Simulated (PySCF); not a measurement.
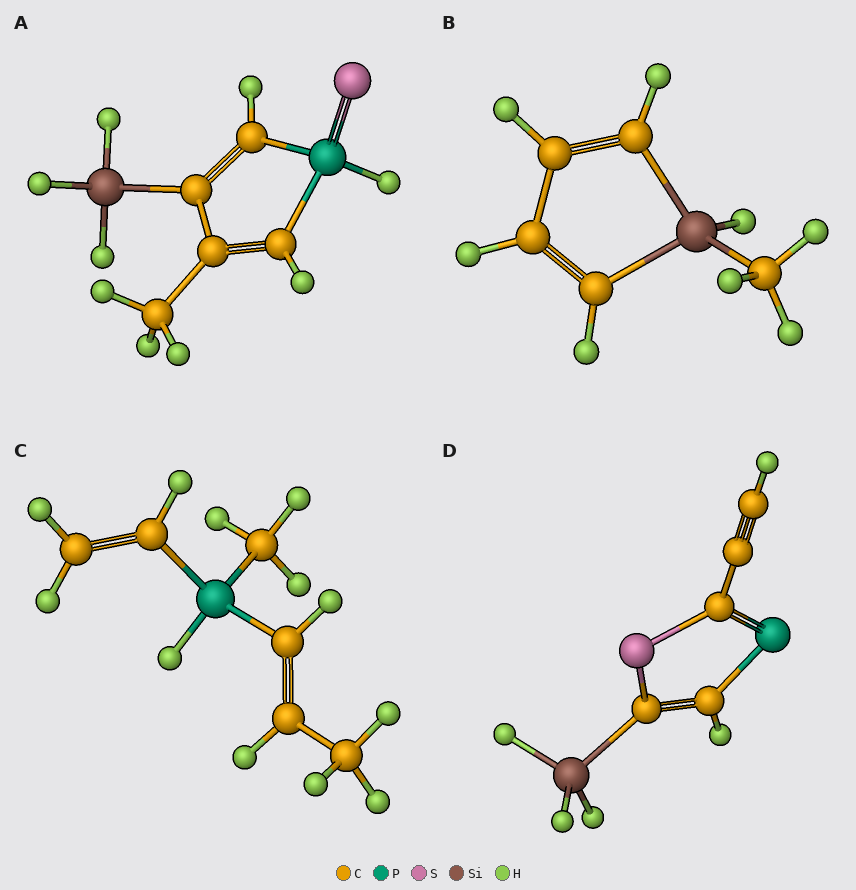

Source: calculation with PySCF.

```xyz
17
charge 0, multiplicity 1
C     0.5912    1.9486   -0.2942
C    -0.2679    0.7377   -0.1950
C    -1.5998    0.7243   -0.3787
P    -2.2435   -0.9332   -0.0919
S    -3.5735   -1.2069    1.2870
C    -0.5743   -1.5694    0.1731
C     0.3241   -0.5696    0.1240
Si    2.1723   -0.8207    0.4210
H     1.1204    2.1098    0.6440
H    -0.0033    2.8304   -0.5195
H     1.3371    1.8148   -1.0767
H    -2.2147    1.5810   -0.5974
H    -2.5877   -1.3923   -1.3718
H    -0.3590   -2.5970    0.4120
H     2.8816   -0.4152   -0.7955
H     2.5954    0.0068    1.5516
H     2.3947   -2.2370    0.6980
```

Which panel shows the molecule in this file?

A. The file holds C5H9PSSi, `CC1=C[P@H](=S)C=C1[SiH3]`.

Time and hardware: 4 timed runs behind this (inputs of 13 to 19 atoms) needed 44 to 84 s of wall time each, on one thread (processor not recorded).
